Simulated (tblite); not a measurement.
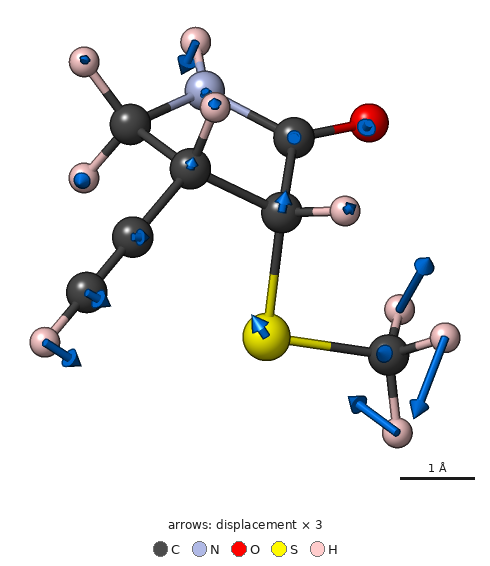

This is a relaxation of C7H9NOS. The starting structure is drawn; blue arrows show the displacements, magnified 3 times. The two geometries are superimposed by the best rigid fit.

A ball-and-stick model, seen from a free direction.

The calculation used tblite, GFN2-xTB geometry optimisation, gas phase. 

Q: What did the optimiser do to the structure, and how much energy did it gain?

A: After 78 geometry steps the energy has fallen by 5.27 kcal/mol. An H atom moves most after the best rigid fit: 0.47 Å. By element the largest moves are H 0.47 Å, C 0.15 Å, S 0.13 Å, O 0.12 Å, N 0.05 Å. Near-neighbour distances that change, for instance: C–C 1.484 → 1.447 Å, C–N 1.383 → 1.349 Å, C–C 1.512 → 1.542 Å, C–H 1.073 → 1.049 Å. Bond angles that change, for instance: C–N–H 126.9° → 122.4°, C–C–S 109.8° → 105.5°, C–C–S 115.9° → 111.6°. Among other motions, torsion angles change about C–S by about 20°. Cost: 0.61 s on 1 thread of Arm Neoverse V1, with other jobs on the host.
